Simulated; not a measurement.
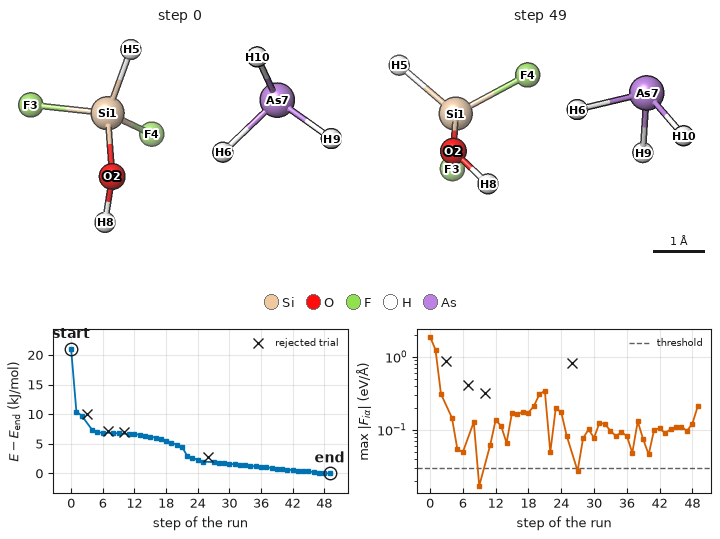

First and last geometry of a relaxation of SiAsH$_{5}$OF$_{2}$, with the history of the run. A ball-and-stick model, seen at a tilt.

The run was meant to prepare an end point of a later path (reaction) calculation, from a guessed geometry; whether the relaxed structure still is that end point isn't judged here.

These are results of an electronic-structure code, RKS CAM-B3LYP-D4/def2-SVP, not measurements. (no spin polarisation; force threshold 0.03 eV/Å; at most 50 steps)

> Read the history and describe the run.

The relaxation stopped without meeting its thresholds, so the last structure isn't shown to be converged. It used up its limit of 50 steps. The energy falls by 21.0 kJ/mol in 45 accepted moves (49 points after the start). Largest force component: 1.9 eV/Å at the start, 0.21 eV/Å at the end. The line search rejected the trial steps at points 3, 7, 10, 26 of the run, counted from 0. The forces were under the threshold at step 9 (counted from 0), but the run went on from there. The atom that moves furthest after the best rigid fit is H10 (2.04 Å). Largest moves by element: H 2.04 Å, F 1.92 Å, O 0.64 Å, As 0.45 Å, Si 0.27 Å. Among the contacts that change: Si1–O2 1.704 → 1.627 Å, H6–As7 1.508 → 1.523 Å, Si1–F4 1.603 → 1.618 Å, Si1–F3 1.604 → 1.612 Å. Bond angles that change, for instance: Si1–O2–H8 116.4° → 120.7°. Cost: 2.8 min on 4 threads of Arm Neoverse N1, on a shared host, peak memory 0.35 GiB.

Limits of the set-up: the start holds two separate molecules, 2.3 Å apart at their closest, whose relative position is a soft coordinate.
